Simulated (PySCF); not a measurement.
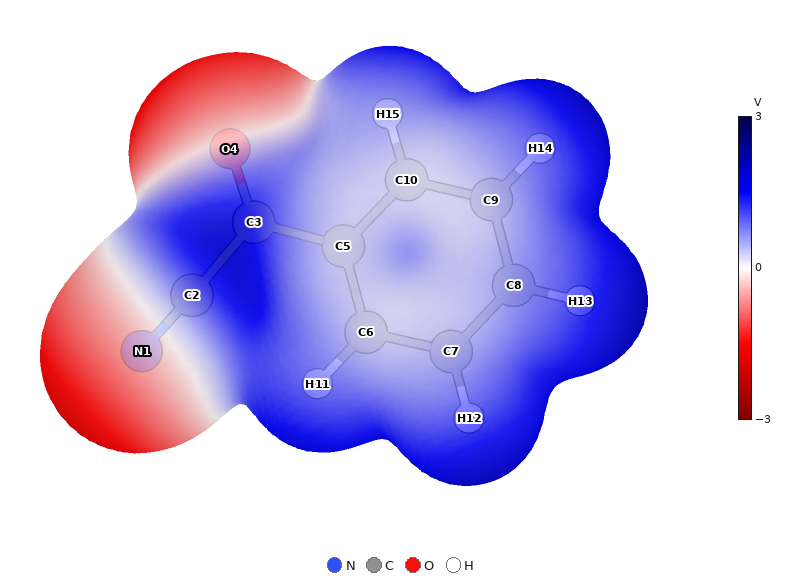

The picture shows: C8H5NO. The electrostatic potential painted on the density surface at 0.004 e/bohr³, seen at a tilt; the colour scale runs from red (negative) to blue (positive).

Geometry: GFN2-xTB.

Level of theory: PBE0/pcSseg-1, SCF density, in a chloroform solvent model, non-relativistic in PySCF 2.14.0.

| atom | x (Å) | y (Å) | z (Å) |
| --- | --- | --- | --- |
| N | 3.8525 | 0.2825 | -0.5735 |
| C | 2.9251 | -0.3209 | -0.2800 |
| C | 1.7733 | -1.1296 | 0.1026 |
| O | 1.9150 | -2.2893 | 0.4228 |
| C | 0.4829 | -0.4196 | 0.0596 |
| C | 0.3922 | 0.9207 | -0.3208 |
| C | -0.8411 | 1.5435 | -0.3458 |
| C | -1.9846 | 0.8415 | 0.0058 |
| C | -1.8999 | -0.4906 | 0.3846 |
| C | -0.6726 | -1.1209 | 0.4121 |
| H | 1.2834 | 1.4669 | -0.5942 |
| H | -0.9130 | 2.5796 | -0.6401 |
| H | -2.9451 | 1.3345 | -0.0158 |
| H | -2.7922 | -1.0336 | 0.6575 |
| H | -0.5801 | -2.1568 | 0.7033 |

**Describe the electrostatic potential map.**

The most negative region (about −1.9 V) lies over N1, the most positive (about +2.0 V) over H12 and H13. N1 is a likely acceptor of a hydrogen bond.

**What dipole moment does the calculation give?**

Its dipole moment is 5.93 D.

The PBE0/pcSseg-1 NMR shielding run behind this (15 atoms in its input) needed 36 s of wall time on one thread of Arm Neoverse V1, with a peak memory of 0.94 GiB. The host was shared, so the time is rough.
